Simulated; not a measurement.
# Simulated STM of 1T-TiO2 on Ti(0001), part 2 of 3

Wanted: filled- and empty-state images of 1T-TiO2 on Ti(0001).

Plane-wave DFT, PBE-D3(BJ), built-in PAW (the session's first sound run).

So far, work function, upper face (eV): step 2 (relaxation) 5.24.

## Step 3: Images and spectra

This step: plane-wave DFT, PBE-D3(BJ), built-in PAW; Tersoff-Hamann images.

In the Tersoff-Hamann model the current follows the density of the states between the Fermi level and the bias, at the tip's place. That density is a faint tail, so the mesh is dense, empty bands are added and converged tightly, and narrow windows give the spectrum.

Contents of input.yaml:

```yaml
crystal:
  lattice:
    - [2.99, 0.0, 0.0]
    - [-1.495, 2.5894159573, 0.0]
    - [0.0, 0.0, 28.7880921231]
  atoms:
    - { symbol: Ti, position: [0.3333333333, 0.6666666667, 0.2952609698] }
    - { symbol: Ti, position: [0.0, 0.0, 0.3766244721] }
    - { symbol: Ti, position: [0.3333333333, 0.6666666667, 0.4543670298] }
    - { symbol: Ti, position: [0.0, 0.0, 0.5321864191] }
    - { symbol: O, position: [0.0, 0.0, 0.5994375604] }
    - { symbol: Ti, position: [0.3333333333, 0.6666666667, 0.6395464959] }
    - { symbol: O, position: [0.6666666667, 0.3333333333, 0.6716792432] }
kpoints:
  mp_grid: { grid: [24, 24, 1] }
hamiltonian:
  xc: pbe
  dispersion: d3bj
scf:
  occupations: { method: fermi_dirac, width: 0.05 }
  convergence: { dr2_threshold: 1.0e-09 }
  n_extra_bands: 17
efield:
  axis: 3
  dipole_correction: true
  ramp_position: 0.97
  ramp_width: 0.06
output:
  band_densities:
    - { e_range: [-0.2, 0] }
    - { e_range: [-0.7, 0] }
    - { e_range: [-1.5, 0] }
    - { e_range: [0, 0.2] }
    - { e_range: [0, 0.7] }
    - { e_range: [0, 1.5] }
    - { e_range: [-2.0, -1.8] }
    - { e_range: [-1.8, -1.6] }
    - { e_range: [-1.6, -1.4] }
    - { e_range: [-1.4, -1.2] }
    - { e_range: [-1.2, -1.0] }
    - { e_range: [-1.0, -0.8] }
    - { e_range: [-0.8, -0.6] }
    - { e_range: [-0.6, -0.4] }
    - { e_range: [-0.4, -0.2] }
    - { e_range: [0.2, 0.4] }
    - { e_range: [0.4, 0.6] }
    - { e_range: [0.6, 0.8] }
    - { e_range: [0.8, 1.0] }
    - { e_range: [1.0, 1.2] }
    - { e_range: [1.2, 1.4] }
    - { e_range: [1.4, 1.6] }
    - { e_range: [1.6, 1.8] }
    - { e_range: [1.8, 2.0] }
  band_residual_tolerance: 0.0001
  dos: { projected: true, e_range: [-5, 4] }
  write_potential: true
  write_density: true
  volumetric_format: npy
```

On the command line:

```
$ dft run input.yaml --threads 4 --pin off --max-ram 6144MiB --backend cpu --events-out ev --progress --plain --runs-dir out
```

Numbers of over 12 decimals in the logs are rounded to 6 here.

The program printed:

```text
[...]
Crystal: 7 atoms, lattice volume = 222.888 Å³
Basis set: ecut = 420 eV, 4237 PW (Γ)
Bands: 53, of which v1, the nominal top of the filled ones, is band 36 counted from 1 (35 counted from 0)
Symmetry: 6 space group operations
[...]
k-points: 61 of 576 (time reversal used)
[...]
SCF iter   1: F=—  HF=-13638.690724 eV  |F-HF|=—  |Δ(HF+E_count)|=         —  Δρ=1.20e-2  dr2=3.02e0  ethr=1.77e-3  p=-0.047 e·Å  D=-3.84e-2 V/Å  ΔV_dip=1.11 eV  dr2_dipole=3.14e-1  V_vac-E_F(+/−)=5.11/4.01 eV  ⟨swp⟩=6.8  Hψ=13580  notcnv=0  defer=53
[...]
SCF iter  12: F=-13638.639428 eV  HF=-13638.639428 eV  |F-HF|=8.73e-11  |Δ(HF+E_count)|=  7.13e-10  Δρ=2.85e-7  dr2=3.29e-10  ethr=1.39e-12  p=-0.037 e·Å  D=-3.03e-2 V/Å  ΔV_dip=0.87 eV  dr2_dipole=1.69e-11  V_vac-E_F(+/−)=5.26/4.39 eV  ⟨swp⟩=12.6  Hψ=11734  notcnv=0
SCF 1 converged in 12 iterations: F = -13638.639428 eV  dr2 = 3.29e-10
[...]
NSCF: frozen V_eff on 19 k-points
efield: sawtooth ramp at fractional position 0.9700 (kept from the solve that this one continues, or follows in the run), width 0.0600; the density the first Hamiltonian is built on has a dipole p = -0.037 e·Å; the dipole correction subtracts the counter field D = -3.03e-2 V/Å, which shifts the + side's vacuum level by +0.87 eV against the − side's; the planar-averaged density in the ramp window peaks in size at 5.6e-6 e/Å³
[...]
SCF converged after 12 iterations
Free energy (F): -13638.639428 eV
[...]
Internal energy: -13638.537833 eV  (E = F + TS)
E sigma→0 (E₀):  -13638.588631 eV
Entropy (-TS):   -0.101595 eV (-14.514 meV/atom)
Fermi energy:    3.261369 eV
Dipole field:    D = -0.030317 V/Å  (p = -0.037343 e·Å, saw-weighted, corrected)
Work function:   Φ+ = 5.2613 eV   Φ− = 4.3886 eV
[...]
--- Band table (eV; the first three rows and the last of 61) ---
  k-point 0: bands = [... 32 lower, 3.2226, 3.3949, 3.3949, 3.5715, 3.7681, 3.7681, 3.9019, 3.9019, ... 13 higher]
  k-point 1: bands = [... 32 lower, 3.2153, 3.3834, 3.4239, 3.5411, 3.7285, 3.7928, 3.8157, 3.8987, ... 13 higher]
  k-point 2: bands = [... 32 lower, 3.1754, 3.3452, 3.4653, 3.5048, 3.5670, 3.7247, 3.7887, 3.8638, ... 13 higher]
  k-point 60: bands = [... 32 lower, 2.0337, 2.5674, 2.7006, 3.1500, 3.2283, 3.3609, 3.4550, 3.5542, ... 13 higher]
--- Band densities, each state counted as filled ---
  window                                       electrons  max residual (eV)  cut levels
  e_range: [-0.2, 0]                            2.611111             5.2e-6           0
  e_range: [-0.7, 0]                            4.875000             5.2e-6           0
  e_range: [-1.5, 0]                            9.100694             5.2e-6           0
  e_range: [0, 0.2]                             2.083333             1.4e-5           0
  e_range: [0, 0.7]                             7.138889             3.1e-5           0
  e_range: [0, 1.5]                            18.031250             3.1e-5           0
  e_range: [-2, -1.8]                           1.031250             3.3e-6           0
  e_range: [-1.8, -1.6]                         1.312500             4.0e-6           0
  e_range: [-1.6, -1.4]                         0.576389             3.2e-6           0
  e_range: [-1.4, -1.2]                         1.052083             3.7e-6           0
  e_range: [-1.2, -1]                           0.729167             3.3e-6           0
  e_range: [-1, -0.8]                           0.947917             3.8e-6           0
  e_range: [-0.8, -0.6]                         2.246528             4.3e-6           0
  e_range: [-0.6, -0.4]                         0.736111             4.0e-6           0
  e_range: [-0.4, -0.2]                         0.562500             3.6e-6           0
  e_range: [0.2, 0.4]                           2.006944             2.3e-5           0
  e_range: [0.4, 0.6]                           2.121528             3.0e-5           0
  e_range: [0.6, 0.8]                           1.940972             3.1e-5           0
  e_range: [0.8, 1]                             3.145833             2.8e-5           0
  e_range: [1, 1.2]                             2.767361             3.1e-5           0
  e_range: [1.2, 1.4]                           3.194444             1.8e-5           0
  e_range: [1.4, 1.6]                           1.562500             2.1e-5           0
  e_range: [1.6, 1.8]                           0.996528             1.9e-5           0
  e_range: [1.8, 2]                             1.454861             2.0e-5           0
```

Run time: 36 s. Hardware: 4 threads of Arm Neoverse V1, shared host; peak memory 1.1 GiB.

Numbers from this step:

| Item | Value |
| --- | --- |
| energy at zero smearing | -13638.5886 eV |
| work function, upper face | 5.261 eV |
| work function, lower face | 4.389 eV |
| dipole along the normal | -0.03734 e·Å |
| decay constant at -0.2 V | 1.445 Å⁻¹ |
| decay constant at -0.7 V | 1.433 Å⁻¹ |
| decay constant at -1.5 V | 1.435 Å⁻¹ |
| decay constant at +0.2 V | 1.325 Å⁻¹ |
| decay constant at +0.7 V | 1.275 Å⁻¹ |
| decay constant at +1.5 V | 1.193 Å⁻¹ |
| step between the vacuum levels | 0.8728 eV |

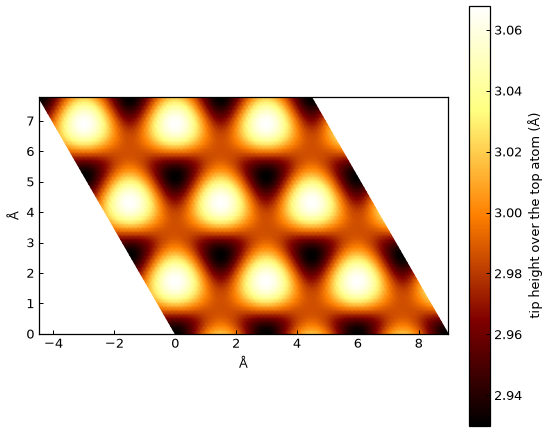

Tip height over the top atom over a1 and a2. Constant current at the density 6.628e-06 e/Å^3, sample bias +0.7 V. The cell is repeated, with its origin at the lower left corner.

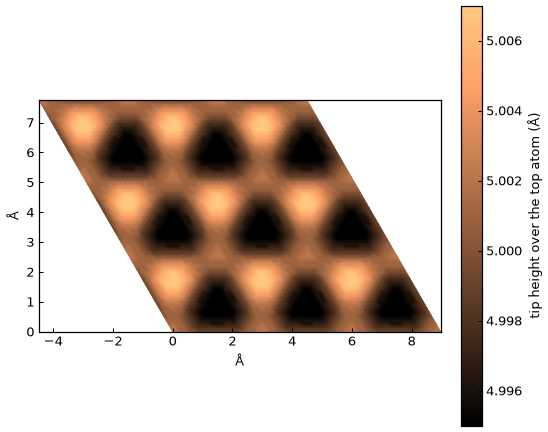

Tip height over the top atom over a1 and a2. Constant current at the density 4.037e-08 e/Å^3, sample bias +0.7 V. The cell is repeated, with its origin at the lower left corner.

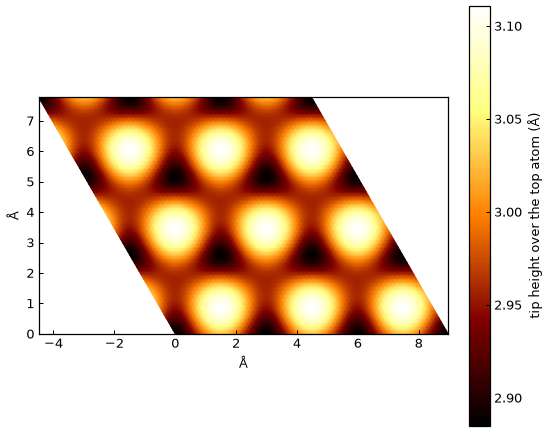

Tip height over the top atom over a1 and a2. Constant current at the density 2.504e-05 e/Å^3, sample bias +1.5 V. The cell is repeated, with its origin at the lower left corner.

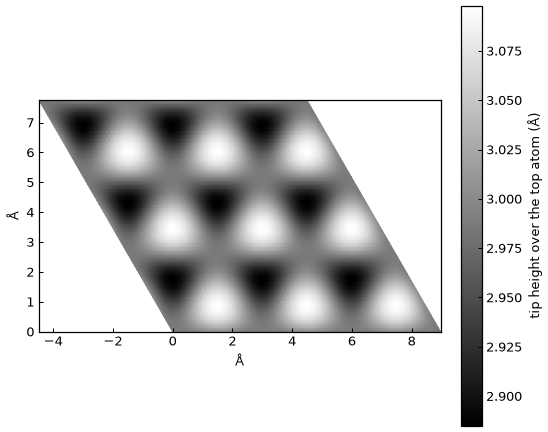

Tip height over the top atom over a1 and a2. Constant current at the density 5.715e-06 e/Å^3, sample bias -1.5 V. The cell is repeated, with its origin at the lower left corner.

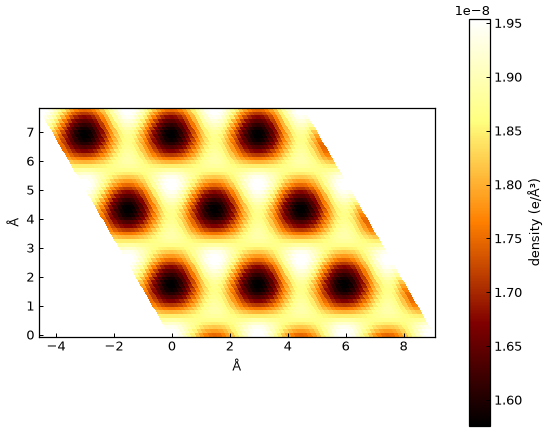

Density over a1 and a2. Constant height 5 Å over the top atom, sample bias -0.7 V. The cell is repeated, with its origin at the lower left corner.

The local density of states 4 A over the top atom by energy, zero at the Fermi level; values in e/(Å³ eV):

```tsv
energy (eV)	mean over the cell	over O (atom 7)	over Ti (atom 6)
-1.90	1.2e-8	1.5e-8	1.1e-8
-1.70	1.5e-8	1.9e-8	1.2e-8
-1.50	4.8e-9	6.7e-9	3.3e-9
-1.30	3.1e-9	4.8e-9	1.8e-9
-1.10	3.0e-9	4.9e-9	1.9e-9
-0.90	1.4e-8	1.8e-8	9.6e-9
-0.70	5.3e-8	5.8e-8	4.9e-8
-0.50	5.9e-8	6.3e-8	5.8e-8
-0.30	5.1e-8	5.3e-8	5.0e-8
-0.10	1.4e-6	1.6e-6	1.1e-6
0.10	8.1e-7	7.9e-7	8.4e-7
0.30	9.2e-7	8.5e-7	1.0e-6
0.50	4.5e-7	4.3e-7	4.9e-7
0.70	6.6e-7	7.0e-7	6.4e-7
0.90	1.1e-6	1.3e-6	1.1e-6
1.10	1.9e-6	2.0e-6	1.9e-6
1.30	2.4e-6	3.3e-6	1.9e-6
1.50	5.8e-6	6.2e-6	5.5e-6
1.70	4.1e-7	4.3e-7	3.8e-7
1.90	2.0e-7	2.7e-7	1.5e-7
```

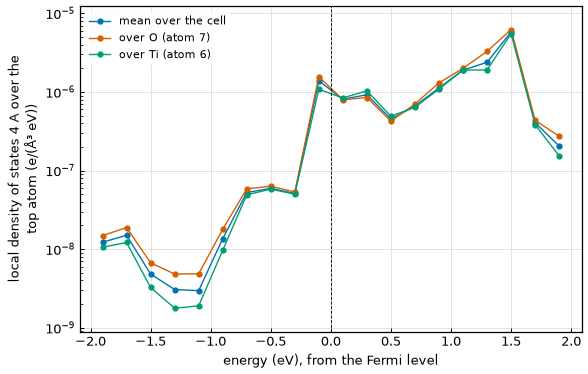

Local density of states 4 A over the top atom against energy.

States from -0.7 to 0 eV. The planar mean of the window's density by height over the top atom:

```tsv
height over the top atom (Å)	planar mean of the window's density (e/Å³)
1.50	4.9e-4
1.75	2.3e-4
2.00	1.1e-4
2.25	5.0e-5
2.50	2.4e-5
2.75	1.2e-5
3.00	5.5e-6
3.25	2.7e-6
3.50	1.3e-6
3.75	6.3e-7
4.00	3.1e-7
4.25	1.5e-7
4.50	7.3e-8
4.75	3.6e-8
5.00	1.8e-8
5.25	9.0e-9
5.50	4.5e-9
5.75	2.3e-9
6.00	1.1e-9
6.25	5.9e-10
6.50	3.1e-10
6.75	1.8e-10
7.00	1.1e-10
7.25	9.3e-11
```

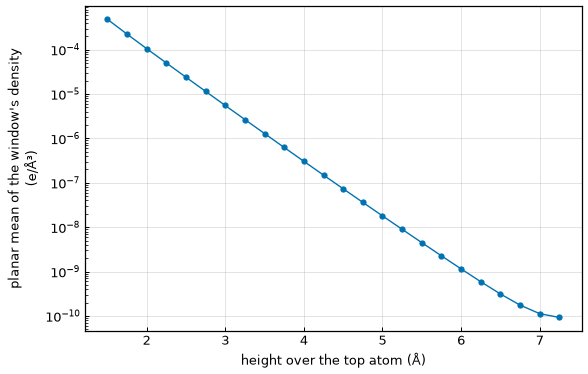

Planar mean of the window's density, plotted against height over the top atom.

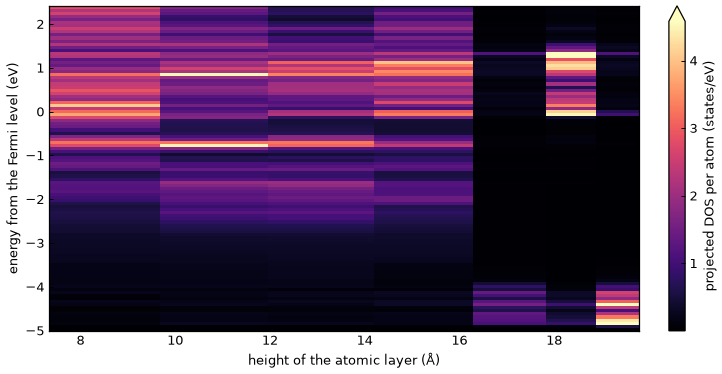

Projected DOS per atom over height of the atomic layer and energy from the Fermi level. Layers: Ti Ti Ti Ti O Ti O from below.

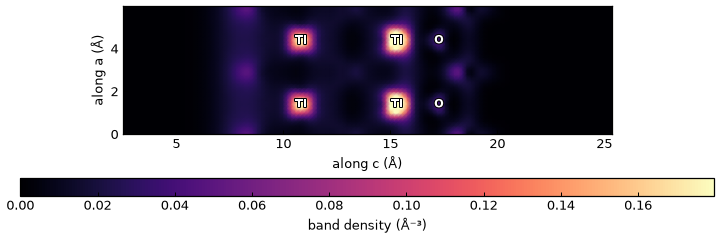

Band density in the ca plane at fractional y = 0.000, with atoms of Ti and O within 0.2 Å of it. The map starts off the cell's origin, so that atoms lie inside it. The far vacuum is left out of the map.

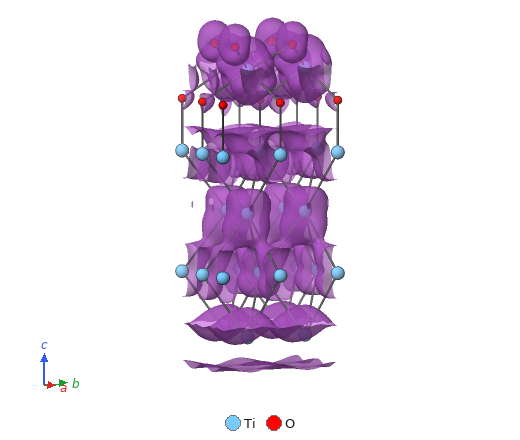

Surface of band density = 0.02 Å⁻³, which holds about 70 % of the integral of its size. 2×2×1 cells are drawn. Bonds to atoms that aren't drawn are left out.

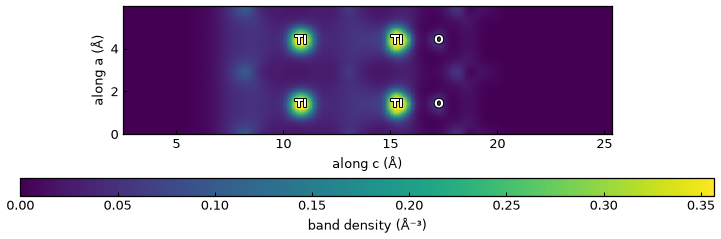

Band density in the ca plane at fractional y = 0.000, with atoms of Ti and O within 0.2 Å of it. The map starts off the cell's origin, so that atoms lie inside it. The far vacuum is left out of the map.

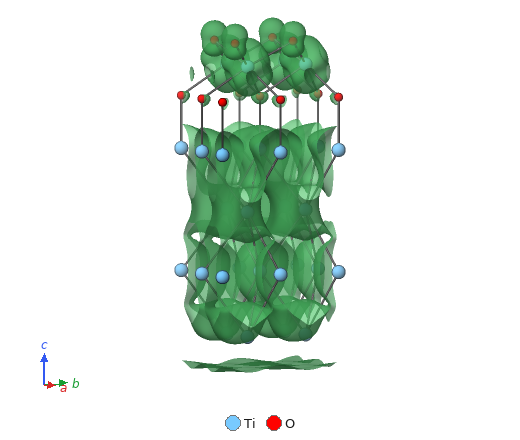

Surface of band density = 0.039 Å⁻³, which holds about 70 % of the integral of its size. 2×2×1 cells are drawn. Bonds to atoms that aren't drawn are left out.

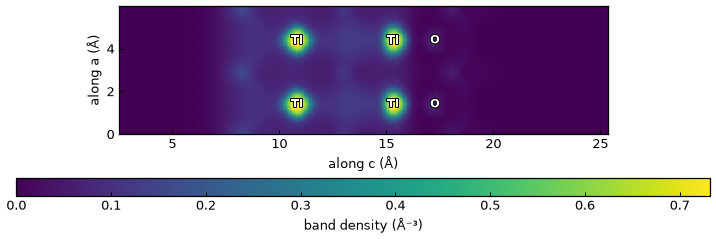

Band density in the ca plane at fractional y = 0.000, with atoms of Ti and O within 0.2 Å of it. The map starts off the cell's origin, so that atoms lie inside it. The far vacuum is left out of the map.

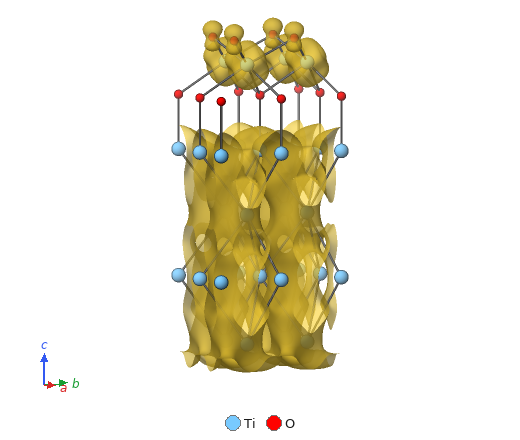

Surface of band density = 0.083 Å⁻³, which holds about 70 % of the integral of its size. 2×2×1 cells are drawn. Bonds to atoms that aren't drawn are left out.

By hand: a state at energy E under a flat barrier decays with κ = 0.512 √(barrier in eV) Å⁻¹. For the window at +0.2 V the mean barrier is 5.26 − (+0.10) = 5.16 eV, so κ = 1.16 Å⁻¹ for states at the zone centre; the fit gives 1.33 Å⁻¹. It is larger, as for states with momentum along the surface, which decay faster.

Over the biases and setpoints the corrugation runs from 0.0068 to 0.23 Å.

## Step 4: Another functional: hamiltonian.xc = "lda"

This step: plane-wave DFT, LDA, built-in PAW; Tersoff-Hamann images, but for the change named below.

The geometry is kept and the functional is LDA; other changes against the main runs: but for the change named below files and no dispersion term, which doesn't act on the electrons.

input.yaml, the sections that differ from step 3:

```yaml
hamiltonian:
  xc: lda
output:
  band_densities: [{ e_range: [-0.7, 0] }, { e_range: [0, 0.7] }]
  write_potential: true
  write_density: true
  volumetric_format: npy
# crystal, kpoints, scf, efield: as in step 3
```

The program printed:

```text
[...]
Crystal: 7 atoms, lattice volume = 222.888 Å³
Basis set: ecut = 420 eV, 4237 PW (Γ)
Bands: 53, of which v1, the nominal top of the filled ones, is band 36 counted from 1 (35 counted from 0)
Symmetry: 6 space group operations
[...]
k-points: 61 of 576 (time reversal used)
[...]
SCF iter   1: F=—  HF=-13364.855191 eV  |F-HF|=—  |Δ(HF+E_count)|=         —  Δρ=1.37e-2  dr2=3.20e0  ethr=1.77e-3  p=-0.047 e·Å  D=-3.84e-2 V/Å  ΔV_dip=1.11 eV  dr2_dipole=9.50e-2  V_vac-E_F(+/−)=5.45/4.34 eV  ⟨swp⟩=6.8  Hψ=13781  notcnv=0  defer=51
[...]
SCF iter  12: F=-13364.782677 eV  HF=-13364.782677 eV  |F-HF|=2.33e-10  |Δ(HF+E_count)|=   5.10e-9  Δρ=3.64e-7  dr2=4.48e-10  ethr=1.39e-12  p=-0.048 e·Å  D=-3.89e-2 V/Å  ΔV_dip=1.12 eV  dr2_dipole=6.14e-11  V_vac-E_F(+/−)=5.69/4.57 eV  ⟨swp⟩=10.9  Hψ=9931  notcnv=0
SCF 1 converged in 12 iterations: F = -13364.782677 eV  dr2 = 4.48e-10
[...]
SCF converged after 12 iterations
Free energy (F): -13364.782677 eV
[...]
Internal energy: -13364.681430 eV  (E = F + TS)
E sigma→0 (E₀):  -13364.732053 eV
Entropy (-TS):   -0.101246 eV (-14.464 meV/atom)
Fermi energy:    2.924916 eV
Dipole field:    D = -0.038927 V/Å  (p = -0.047948 e·Å, saw-weighted, corrected)
Work function:   Φ+ = 5.6926 eV   Φ− = 4.5720 eV
[...]
--- Band table (eV; the first three rows and the last of 61) ---
  k-point 0: bands = [... 32 lower, 2.8798, 3.0628, 3.0628, 3.2484, 3.4221, 3.4221, 3.5440, 3.5440, ... 13 higher]
  k-point 1: bands = [... 32 lower, 2.8741, 3.0507, 3.0923, 3.2118, 3.3979, 3.4468, 3.4871, 3.5543, ... 13 higher]
  k-point 2: bands = [... 32 lower, 2.8388, 3.0090, 3.1319, 3.1748, 3.2535, 3.3858, 3.4355, 3.5173, ... 13 higher]
  k-point 60: bands = [... 32 lower, 1.7247, 2.2474, 2.3919, 2.8320, 2.9029, 3.0314, 3.1181, 3.2034, ... 13 higher]
--- Band densities, each state counted as filled ---
  window                                       electrons  max residual (eV)  cut levels
  e_range: [-0.7, 0]                            5.291667             6.4e-6           0
  e_range: [0, 0.7]                             7.156250             2.9e-4           0
```

Run time: 26 s. Hardware: 4 threads; peak memory 1.1 GiB; 1.7 min of CPU time.

This step gave:

```
energy at zero smearing        : -13364.7321 eV
work function, upper face      : 5.693 eV
work function, lower face      : 4.572 eV
dipole along the normal        : -0.04795 e·Å
decay constant at -0.7 V       : 1.483 Å⁻¹
decay constant at +0.7 V       : 1.329 Å⁻¹
step between the vacuum levels : 1.121 eV
```

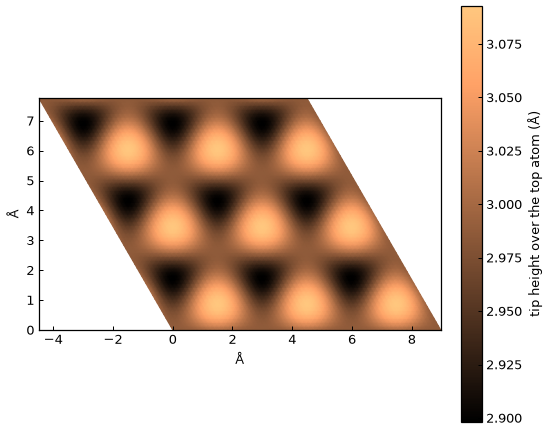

Tip height over the top atom over a1 and a2. Constant current at the density 4.979e-06 e/Å^3, sample bias -0.7 V. The cell is repeated, with its origin at the lower left corner.

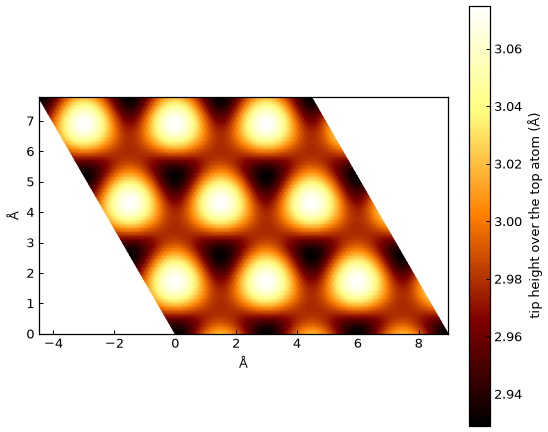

Tip height over the top atom over a1 and a2. Constant current at the density 5.273e-06 e/Å^3, sample bias +0.7 V. The cell is repeated, with its origin at the lower left corner.

The work function comes to 5.69 eV, +0.43 eV from the first level.

[end of part 2 of 3]

[Logs are printed without paths, hosts, clocks, repeated set-up lines and the standing remarks that a program may print on its own settings, such as how far it seeks lower states.]

[Hosts, paths, dates, database ids (printed as entryN), source tags and the programs' standing remarks are cut or masked in the printed files.]
